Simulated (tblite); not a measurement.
# GFN1-xTB run of C4ClNO5W (trans-W(NO)Cl(CO)4)

Aim: the solvation energy at fixed shape (GBSA, dmso) of C4ClNO5W (trans-W(NO)Cl(CO)4) at GFN1-xTB, from 2 runs. 

The calculation is run with tblite 0.8.0.

4 further runs of the same task are left out: 1 that didn't finish, 3 set aside as unsound or not needed.

**1. The structure to begin with**

The species is C4ClNO5W (12 atoms), meant as a singlet with charge 0. As SMILES, `[O+]#[C-]->[W-]([Cl])(<-[C-]#[O+])(<-[C-]#[O+])(<-[C-]#[O+])<-[N]#[O+]`. The shape comes from GFN2-xTB, which is rough for such elements, and wasn't checked as a minimum.

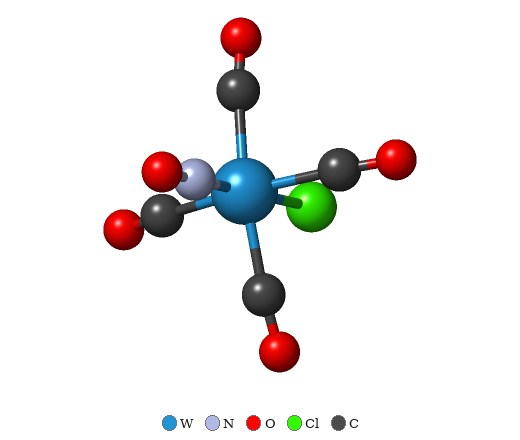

Viewed from a chosen angle; tungsten blue, nitrogen light blue, oxygen red, chlorine green, carbon dark grey.

**2. Energy and forces at GFN1-xTB**

File xtb_job.py:

```python
"""GFN1-xTB energy and gradient"""
import json
import numpy as np
from tblite.interface import Calculator

symbols = ["W", "N", "O", "Cl", "C", "O", "C", "O", "C", "O", "C", "O"]
numbers = np.array([74, 7, 8, 17, 6, 8, 6, 8, 6, 8, 6, 8])
positions = np.array([  # bohr
    [0.000227, -0.000718, 0.141181],
    [-0.003590, -0.027647, 3.544106],
    [-0.008201, -0.043955, 5.747791],
    [0.006727, 0.035773, -4.439496],
    [3.812277, 0.014097, -0.306721],
    [5.856072, 0.014135, -0.937380],
    [-3.810028, -0.008920, -0.319931],
    [-5.851008, -0.002891, -0.959452],
    [-0.010375, 3.814620, -0.277374],
    [-0.009108, 5.865105, -0.886395],
    [0.009978, -3.809026, -0.334406],
    [0.007030, -5.850592, -0.971905],
])

calc = Calculator("GFN1-xTB", numbers, positions, charge=0, uhf=0)
calc.set("verbosity", 0)
res = calc.singlepoint()

print(f"Energy: {res.get('energy') * 27.211386:.8f} eV")
eps = np.atleast_2d(res.get("orbital-energies")) * 27.211386
occ = np.atleast_2d(res.get("orbital-occupations"))
filled = occ.sum(axis=0) if eps.shape[0] == 1 else occ[0]
homo = np.nonzero(filled > 0.5)[0].max()
print(f"HOMO {eps[0, homo]:.4f} eV")
if homo + 1 < eps.shape[1]:
    print(f"LUMO {eps[0, homo + 1]:.4f} eV, gap {eps[0, homo + 1] - eps[0, homo]:.4f} eV")
mu = res.get("dipole") * 2.541746
print(f"dipole: {np.linalg.norm(mu):.4f} D, components " + " ".join(f"{c:.4f}" for c in mu))
q = res.get("charges")
g = res.get("gradient")
print("atom     charge      dE/dx        dE/dy        dE/dz   (Eh/bohr)")
for i, s in enumerate(symbols):
    print(f"{s:<2}{i + 1:<3} {q[i]:9.4f} {g[i, 0]:12.7f} {g[i, 1]:12.7f} {g[i, 2]:12.7f}")
print(f"gradient norm {np.linalg.norm(g):.6f} Eh/bohr")
out = {k: np.asarray(res.get(k)).tolist() for k in ("energy", "gradient", "charges", "dipole", "orbital-energies", "orbital-occupations")}
out.update(symbols=symbols, positions=(positions * 0.529177210903).tolist())
json.dump(out, open("results.json", "w"))
```

Run with:

```console
python xtb_job.py
```

Standard output:

```text
Energy: -1131.21259065 eV
HOMO -12.7780 eV
LUMO -10.2732 eV, gap 2.5048 eV
dipole: 3.1285 D, components -0.0028 -0.0232 3.1284
atom     charge      dE/dx        dE/dy        dE/dz   (Eh/bohr)
W 1      0.1436   -0.0001931   -0.0001851    0.0142779
N 2      0.1213    0.0001872    0.0000163   -0.0122999
O 3     -0.2666   -0.0000699   -0.0000024    0.0042090
Cl4     -0.4113    0.0000259    0.0000714   -0.0087406
C 5      0.3533   -0.0138650    0.0001812    0.0037290
O 6     -0.2500    0.0023891   -0.0001063   -0.0030935
C 7      0.3533    0.0138501   -0.0001036    0.0037247
O 8     -0.2500   -0.0023164    0.0000962   -0.0030867
C 9      0.3533   -0.0000495   -0.0140512    0.0036151
O 10    -0.2501    0.0000656    0.0025827   -0.0030786
C 11     0.3533    0.0000431    0.0137564    0.0037657
O 12    -0.2501   -0.0000671   -0.0022556   -0.0030218
gradient norm 0.036548 Eh/bohr
```

Wall time 0.18 s (1 thread of Intel Xeon Platinum 8488C (Sapphire Rapids), shared host).

**3. The charge distribution at GFN1-xTB (GBSA dmso)**

File script.py:

```python
# GFN1-xTB single point with population analysis
import json
import numpy as np
from tblite.interface import Calculator

symbols = ["W", "N", "O", "Cl", "C", "O", "C", "O", "C", "O", "C", "O"]
numbers = np.array([74, 7, 8, 17, 6, 8, 6, 8, 6, 8, 6, 8])
positions = np.array([  # bohr
    [0.000227, -0.000718, 0.141181],
    [-0.003590, -0.027647, 3.544106],
    [-0.008201, -0.043955, 5.747791],
    [0.006727, 0.035773, -4.439496],
    [3.812277, 0.014097, -0.306721],
    [5.856072, 0.014135, -0.937380],
    [-3.810028, -0.008920, -0.319931],
    [-5.851008, -0.002891, -0.959452],
    [-0.010375, 3.814620, -0.277374],
    [-0.009108, 5.865105, -0.886395],
    [0.009978, -3.809026, -0.334406],
    [0.007030, -5.850592, -0.971905],
])

xtb = Calculator("GFN1-xTB", numbers, positions, charge=0, uhf=0)
xtb.set("verbosity", 0)
xtb.add("gbsa-solvation", "dmso")
xtb.add("bond-orders")
xtb.add("molecular-multipoles")
res = xtb.singlepoint()

thr = 0.3
print(f"E(total): {res.get('energy') * 627.5095:.8f} kcal/mol")
eps = np.atleast_2d(res.get("orbital-energies")) * 27.211386
occ = np.atleast_2d(res.get("orbital-occupations"))
filled = occ.sum(axis=0) if eps.shape[0] == 1 else occ[0]
homo = np.nonzero(filled > 0.5)[0].max()
print(f"HOMO {eps[0, homo]:.4f} eV")
if homo + 1 < eps.shape[1]:
    print(f"LUMO {eps[0, homo + 1]:.4f} eV, gap {eps[0, homo + 1] - eps[0, homo]:.4f} eV")
mu = res.get("dipole") * 2.541746
print(f"Dipole moment: {np.linalg.norm(mu):.4f} D, components " + " ".join(f"{c:.4f}" for c in mu))
q = res.get("charges")
print("atom     charge    atomic energy/Eh")
for i, (s, e) in enumerate(zip(symbols, res.get("energies"))):
    print(f"{s:<2}{i + 1:<3} {q[i]:9.4f} {e:14.6f}")
bo = res.get("bond-orders")
bo = bo[..., 0] if bo.ndim == 3 else bo
print("Bond orders above {}:".format(thr))
for i in range(len(symbols)):
    for k in range(i):
        if bo[i, k] > thr:
            print(f"  {symbols[k]}{k + 1}-{symbols[i]}{i + 1}  {bo[i, k]:.3f}")
print("traceless quadrupole (xx xy yy xz yz zz, e bohr^2):", np.round(res.get("quadrupole"), 4))
out = {k: np.asarray(res.get(k)).tolist() for k in ("energy", "gradient", "charges", "dipole", "orbital-energies", "orbital-occupations", "bond-orders", "energies", "quadrupole")}
out.update(symbols=symbols, positions=(positions * 0.529177210903).tolist())
json.dump(out, open("results.json", "w"))
```

Run with:

```console
python script.py
```

Standard output:

```text
E(total): -26089.39531505 kcal/mol
HOMO -12.4562 eV
LUMO -9.8517 eV, gap 2.6046 eV
Dipole moment: 3.4329 D, components -0.0028 -0.0251 3.4328
atom     charge    atomic energy/Eh
W 1      0.2482      -2.529932
N 2      0.1287      -3.125229
O 3     -0.2950      -4.706034
Cl4     -0.4661      -4.397708
C 5      0.3624      -2.009763
O 6     -0.2663      -4.694502
C 7      0.3624      -2.009775
O 8     -0.2663      -4.694499
C 9      0.3623      -2.009774
O 10    -0.2663      -4.694548
C 11     0.3623      -2.009808
O 12    -0.2663      -4.694525
Bond orders above 0.3:
  W1-N2  1.541
  W1-O3  0.415
  N2-O3  1.616
  W1-Cl4  0.653
  W1-C5  0.897
  C5-O6  2.219
  W1-C7  0.897
  C7-O8  2.219
  W1-C9  0.897
  C9-O10  2.219
  W1-C11  0.897
  C11-O12  2.219
traceless quadrupole (xx xy yy xz yz zz, e bohr^2): [  6.0606   0.0136   6.0108   0.0531   0.3295 -12.0714]
```

It took 0.18 s on 1 thread of Intel Xeon Platinum 8488C (Sapphire Rapids), shared host.

Atomic charges (e):

| atom | Mulliken |
| --- | --- |
| W1 | +0.248 |
| N2 | +0.129 |
| O3 | -0.295 |
| Cl4 | -0.466 |
| C5 | +0.362 |
| O6 | -0.266 |
| C7 | +0.362 |
| O8 | -0.266 |
| C9 | +0.362 |
| O10 | -0.266 |
| C11 | +0.362 |
| O12 | -0.266 |

**4. Results**

At GFN1-xTB:

| quantity | value |
| --- | --- |
| gas phase: total energy | -41.57130 Eh |
| gas phase: dipole moment | 3.13 D |
| gas phase: HOMO energy | -12.78 eV |
| gas phase: LUMO energy | -10.27 eV |
| gas phase: HOMO–LUMO gap | 2.50 eV |
| gas phase: largest force on an atom | 0.746 eV/Å |
| GBSA, dmso: total energy | -41.57610 Eh |
| GBSA, dmso: dipole moment | 3.43 D |
| GBSA, dmso: HOMO energy | -12.46 eV |
| GBSA, dmso: LUMO energy | -9.85 eV |
| GBSA, dmso: HOMO–LUMO gap | 2.60 eV |
| GBSA, dmso: largest force on an atom | 0.700 eV/Å |
| energy change from gas to solvent at fixed shape | -0.131 eV |

**Reading.** The solvent model (GBSA, dmso) lowers the energy by 0.13 eV (−3.0 kcal/mol) at the same shape. The largest force (GBSA, dmso) is 0.70 eV/Å: the shape isn't a stationary point for this species at this level. The largest force (gas phase) is 0.75 eV/Å: the shape isn't a stationary point for this species at this level. Mulliken charges (gas phase) run from -0.41 on Cl4 to +0.35 on C7. Mulliken charges (GBSA, dmso) run from -0.47 on Cl4 to +0.36 on C5.
